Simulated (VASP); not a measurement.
# The band structure of 2H-MoSe₂ monolayer

2H-MoSe₂ monolayer, a = 3.279 Å in the plane. These bands were computed with PBE and spin–orbit coupling in VASP (a plane-wave cutoff of 350 eV and 12 × 12 × 1 k-points). Dots are the computed points. Zero is the top of the valence band.

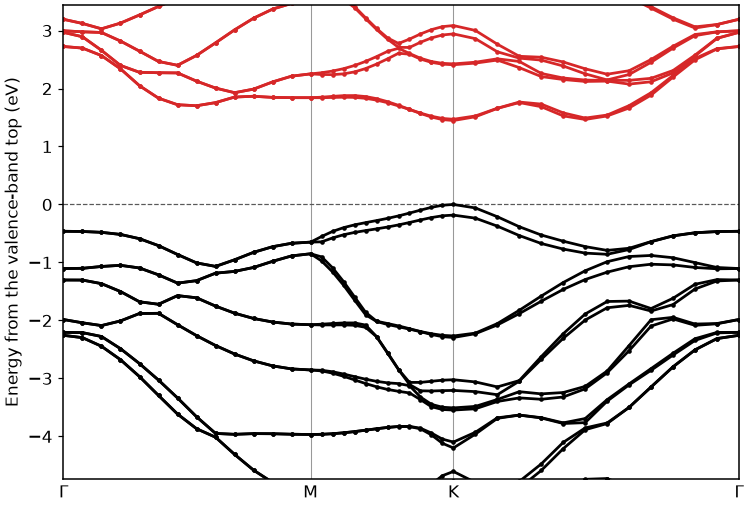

## Read from the plot

1. Where on the path does the valence band peak?
2. Where is the bottom of the conduction band?
3. Is the gap on this path direct, and how large is it?

## Answers

1. At K.
2. At K.
3. Direct, 1.45 eV.

Gaps from PBE tend to fall short of measured ones, often by a third or more.

The run (VASP, SCF and bands, PBE+D3(BJ), spin-orbit, MoSe2, 3 atoms, k-mesh 12×12×1, cutoff 350 eV) took 2.1 min on 4 MPI ranks of AMD EPYC 7R43 (Zen 3), shared host.
